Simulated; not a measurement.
# WSeS monolayer, Janus: heat capacity C_V against temperature, fitted and tested on a withheld row

System: WSeS monolayer, Janus, 1 W, 1 S and 1 Se in the cell. Cell as run: a = 3.207, b = 3.207, c = 30.400 Å, angles 90.0, 90.0, 120.0°, 3 atoms. From the study “Lattice dynamics of WSeS monolayer, Janus”.

Method: DFT PBEsol, scalar-relativistic, plane waves, PAW. Settings shared by all rows: cutoff 420 eV, 12×12×1 k-mesh, 6×6×1 q-mesh, fixed occupations. Values taken over the cell's volume include its vacuum. The program's warnings: phonon interpolation lacks quadrupole term. Without the field, the optical modes at Γ span 203 to 419 cm⁻¹. In a sheet or slab the interpolated bending branch near Γ is rough, since the rotational sum rule isn't imposed. Spin-orbit coupling is left out, which can matter for the heavy elements here. The starting cell was built on a prototype and not taken from a measurement. These are harmonic frequencies at zero temperature: anharmonic shifts, linewidths and thermal expansion are left out.

Harmonic thermodynamic functions per atom, from the density of states. Interpolated from a 6×6×1 q mesh.

Results; the value marked ? is withheld:

```tsv
temperature (K)	heat capacity C_V (J/mol-atom/K)
0	0.00
100	11.51
200	19.40
300	22.15
400	23.29
500	?
600	24.18
700	24.37
800	24.50
900	24.59
1000	24.65
```

Choose a law, fit it, and give the withheld heat capacity C_V (temperature = 500 K).

**Law.** At high temperature the harmonic heat capacity approaches 3R as C_V = 3R (1 − Θ²/20T² + b/T⁴), a parabola in 1/T², with Θ the second-moment Debye temperature. Only rows above 0.85 × 3R are used. In symbols, C_V = c0 + c1 w + c2 w², w = 10⁴/T², with heat capacity C_V in J/mol-atom/K.

**Fit.** Least squares on 7 rows gives c0 = 24.9262, c1 = -27.6559 and c2 = 24.0037.

```tsv
temperature (K)	w	computed	fit	computed − fit
300	0.11111	22.15	22.150	0.000
400	0.0625	23.29	23.291	-0.001
600	0.027778	24.18	24.177	0.003
700	0.020408	24.37	24.372	-0.002
800	0.015625	24.50	24.500	0.000
900	0.012346	24.59	24.588	0.002
1000	0.01	24.65	24.652	-0.002
```

The intercept, 24.93, stands against 3R = 24.94 J/(mol K). From the linear term, Θ = √(−20 × 10⁴ c1 / c0) = 471 K.

**Prediction.** At temperature = 500 K, w = 0.04, so the law predicts 23.858 J/mol-atom/K. The computed value is 23.86 J/mol-atom/K, within one unit of its last digit of the prediction. The row lies between fitted rows, so this is an interpolation. The miss is of the size of the rounding of the printed values.

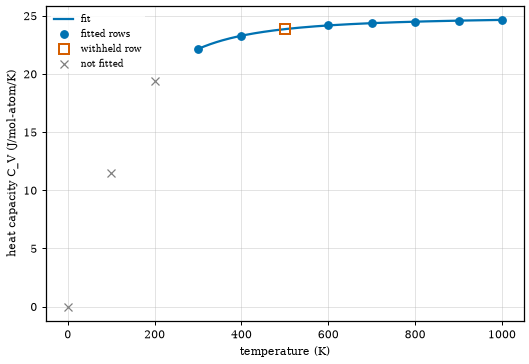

The rows, the fitted law and the withheld row.

Measured cost: 8.4 min on 8 threads of Arm Neoverse V1, shared host (DFPT phonons, PBEsol, WSeS, 3 atoms, k-mesh 12×12×1, cutoff 420 eV, q-mesh 6×6×1).

[Logs are printed without paths, hosts, clocks, repeated set-up lines and the standing remarks that a program may print on its own settings, such as how far it seeks lower states.]

[Hosts, paths, dates, database ids (printed as entryN), source tags and the programs' standing remarks are cut or masked in the printed files.]
